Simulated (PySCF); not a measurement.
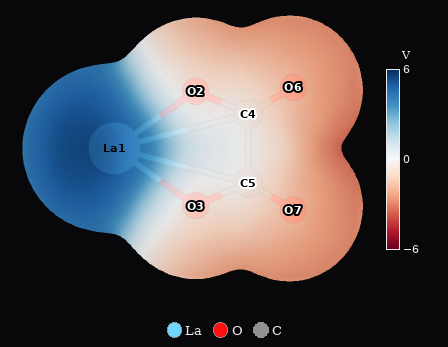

Figure. C2LaO4. The molecular electrostatic potential painted on the density surface at 0.002 e/bohr³, seen at a tilt; red is negative and blue positive.

Core potentials replace the inner electrons of La.

Level of theory: PySCF, RKS PBE0, La lcecp-0-SVP with ECP47, O def2-SVP, C def2-SVP; non-relativistic Hamiltonian with scalar-relativistic core potentials where named; density fitting.

| atom | x (Å) | y (Å) | z (Å) |
| --- | --- | --- | --- |
| La | 0.0000 | 0.0000 | -0.9451 |
| O | 1.3093 | 0.0000 | 0.9257 |
| O | -1.3093 | 0.0000 | 0.9257 |
| C | 0.7910 | 0.0000 | 2.1376 |
| C | -0.7910 | 0.0000 | 2.1376 |
| O | 1.4033 | 0.0000 | 3.1710 |
| O | -1.4033 | 0.0000 | 3.1710 |

Describe the electrostatic potential map.

Answer. The most negative region (about −3.2 V, or −74 kcal/mol for a unit charge) lies over O6 and O7, the most positive (about +5.4 V, or +125 kcal/mol for a unit charge) over La1.

Timing: the PySCF run behind this (7 atoms in its input) needed 20 s on 2 threads of Arm Neoverse V1. The host was shared, so the time is rough.
